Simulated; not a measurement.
# Zr_B in BN: formation energy and charge states

Zr on a B site (Zr_B) in BN (F4̄3m), in a supercell of 128 atoms. The total energies were computed with r²SCAN. Formation energies are given with chemical potentials of the pure elements. For B that is the B-rich limit. Other conditions shift all charge states alike, by an amount that depends on the compounds of Zr too. Each straight piece belongs to one charge state, whose charge is the slope; dots mark the transition levels.

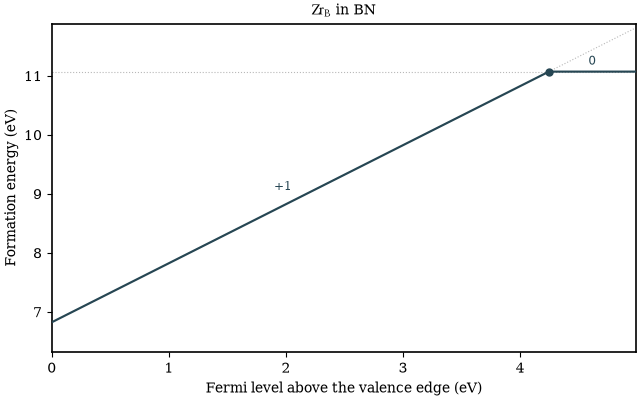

As the Fermi level rises through the gap, the lowest state goes +1 → 0. The transition level is ε(+1/0) = 4.25 eV, counted from the valence edge.

Charge states from +1 to −1 were run. In charge state −1 carriers would sit in a band of the host, so it is left out. The corrections for finite cell size reach 0.71 eV. The gap is 4.99 eV in r²SCAN, as a rule still less than the measured one. The chemical potential of Zr is that of the pure element; where a compound with the host's elements holds it more firmly, the true limit is lower, which raises all these energies alike and leaves the levels alone.

Measured cost of this study's runs, whether or not they are used above, all on 4 threads of Arm Neoverse V2, shared host:

| run | level | formula | atoms | charge | k-mesh | cutoff | runs | wall time |
| --- | --- | --- | --- | --- | --- | --- | --- | --- |
| relaxation of atoms | r2SCAN | ZrB63N64 | 128 | -1 | 1×1×1 | 500 eV | 1 | 5.4 min |
| relaxation of atoms | r2SCAN, spin-polarised | ZrB63N64 | 128 | 0 | 1×1×1 | 500 eV | 1 | 11 min |
| relaxation of atoms | r2SCAN | ZrB63N64 | 128 | +1 | 1×1×1 | 500 eV | 1 | 2.6 min |
| relaxation of atoms | r2SCAN, spin-polarised | ZrB63N64 | 128 | -1 | 1×1×1 | 500 eV | 1 | 27 min |
| relaxation of atoms | r2SCAN | BN | 2 in the unit cell | 0 | 1×1×1 | 500 eV | 1 | 69 s |
| SCF and bands | r2SCAN | BN | 2 | 0 | 13×13×13 | 500 eV | 2 | 1.8 s each |
| SCF, from a saved state | r2SCAN | ZrB63N64 | 128 | -1 | 2×2×2 | 500 eV | 1 | 3.2 min |
| SCF, from a saved state | r2SCAN, spin-polarised | ZrB63N64 | 128 | 0 | 2×2×2 | 500 eV | 3 | 6.8 to 60 min each |
| SCF and fields at the nuclei, from a saved state | r2SCAN, spin-polarised | ZrB63N64 | 128 | 0 | 2×2×2 | 500 eV | 1 | 7.7 min |
| SCF, from a saved state | r2SCAN | ZrB63N64 | 128 | +1 | 2×2×2 | 500 eV | 1 | 3 min |
| SCF and fields at the nuclei, from a saved state | r2SCAN, spin-polarised | ZrB63N64 | 128 | -1 | 2×2×2 | 500 eV | 1 | 5.2 min |
| SCF | r2SCAN | BN | 128 | 0 | 2×2×2 | 500 eV | 1 | 66 s |
| place-levels (post-processing) | r2SCAN | ZrB63N64 | 128 | 0 | – | – | 1 | 0.77 s |

Each time is that of one step. Some steps read the files of earlier runs, which need not all be listed here.
